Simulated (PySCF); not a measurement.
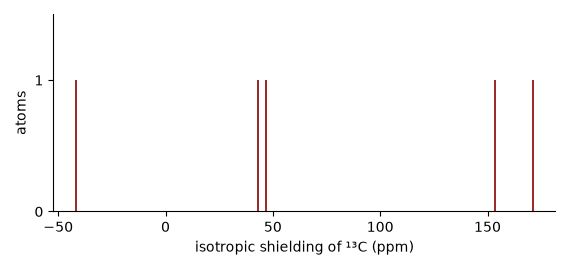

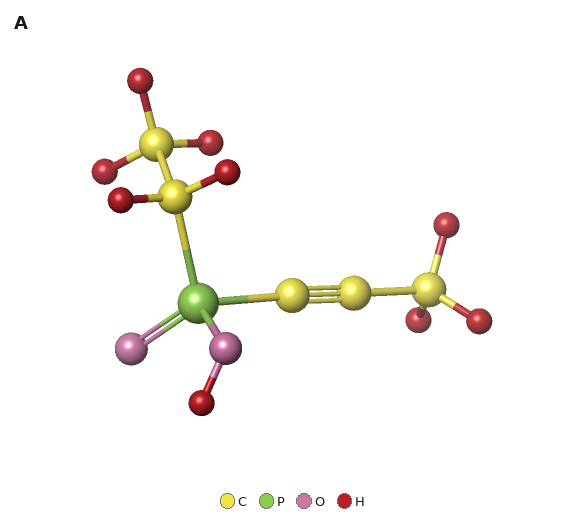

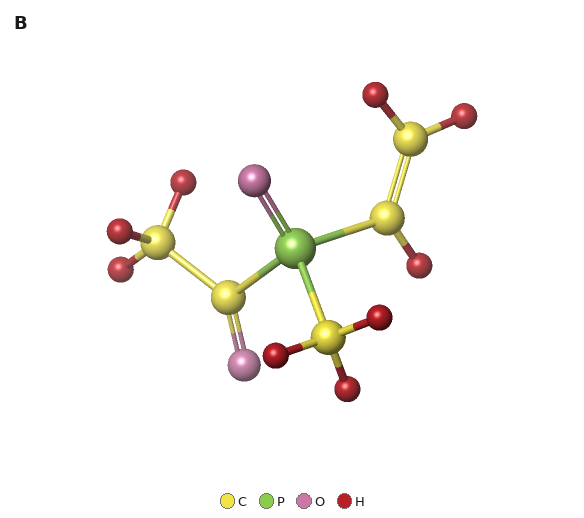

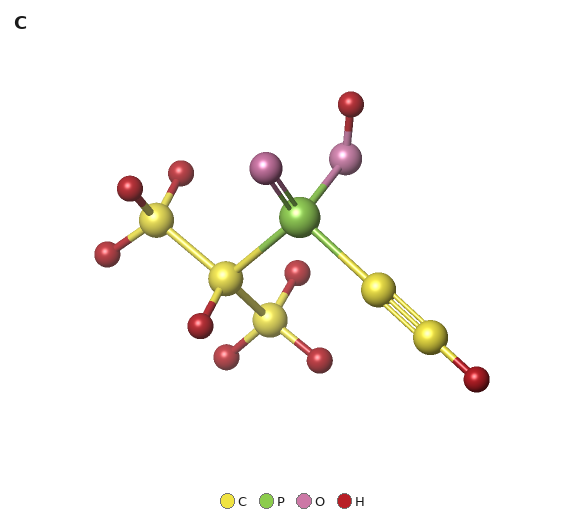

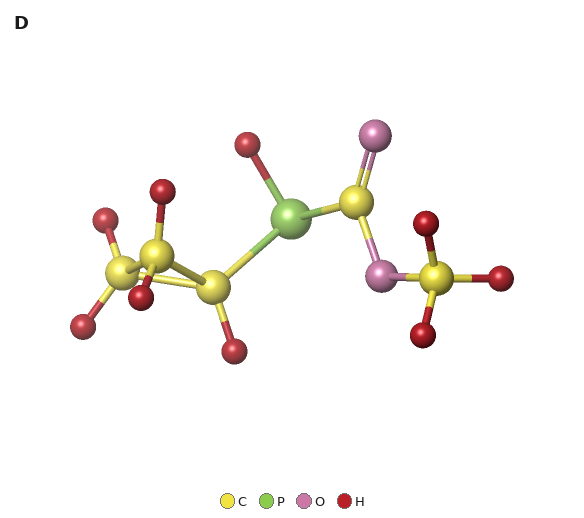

The sticks are computed shieldings of one of the molecules, for one fixed geometry (GFN2-xTB) with near-equal lines merged to their mean. Low shielding means a high chemical shift. Method: GIAO PBE0/pcSseg-1 NMR shielding, non-relativistic, gas phase (PySCF 2.14.0).

### Match the spectrum to a structure.

B, `C=C[P@@](C)(=O)C(C)=O`. Its 5 C atoms give lines at −41.7, 43.2, 46.7, 153.7, 171.0 ppm.

The geometry is semi-empirical. Around P such bond lengths and angles can be off by a tenth of an ångström or more and by several degrees, and values that hang on the shape move with them.

Timing: 4 timed runs behind this (PBE0/pcSseg-1 NMR shielding; inputs of 17 atoms) took 77 s to 1.8 min of wall time each, on one thread (processor not recorded).
